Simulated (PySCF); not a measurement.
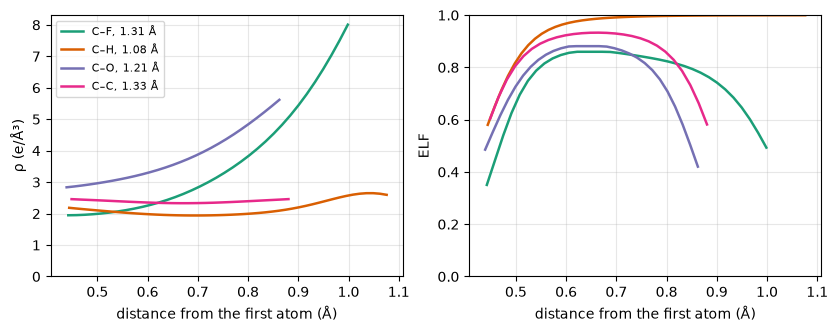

The picture shows: C5H3F3O (SMILES C=CC(=O)C(F)=C(F)F). Total electron density and ELF along straight lines between neighbouring atoms. The curves leave out the atomic cores.

Geometry: GFN2-xTB.

Theory: CAM-B3LYP/def2-SVPD, SCF density, gas phase (PySCF).

The calculation's input:

```
{"job": {"kind": "uv", "xc": "CAM-B3LYP", "basis": "def2-SVPD", "nstates": 8, "ntriplets": 3}, "charge": 0, "multiplicity": 1}
C     -2.436865    -0.262166    -0.382284
C     -1.309925     0.344159    -0.023579
C     -0.025516    -0.373045    -0.088128
O      0.100501    -1.518231    -0.458558
C      1.160036     0.421717     0.345474
F      0.958032     1.692608     0.744890
C      2.416736    -0.038903     0.366523
F      3.463613     0.666802     0.750042
F      2.778231    -1.246622     0.011546
H     -3.391986     0.232022    -0.347004
H     -2.417147    -1.284882    -0.723550
H     -1.294512     1.365855     0.322729
```

Command:

```sh
OMP_NUM_THREADS=1 python probes_run.py task.json out
```

What can be read from the curves?

Answer. C–F (1.31 Å): ρ is about 2.5 e/Å³ halfway; the ELF peaks at about 0.85 between the atoms; a shared but strongly polarised pair.
C–H (1.08 Å): ρ at the midpoint is about 2 e/Å³; the ELF climbs to about 1 towards the hydrogen, as it does in any bond to H: an ordinary covalent bond to hydrogen.
C–O (1.21 Å): the density is about 3.3 e/Å³ at the midpoint; the ELF peaks at about 0.90 between the atoms; a short, multiple covalent bond.
C–C (1.33 Å): ρ at the midpoint is about 2.3 e/Å³; the ELF peaks at about 0.95 between the atoms (a short, multiple covalent bond).

Cost: the TDDFT CAM-B3LYP/def2-SVPD run behind this (12 atoms in its input) took 3 min of wall time on one thread of Intel Xeon at 2.5 GHz, with a peak memory of 0.95 GiB. The host was shared with other jobs.
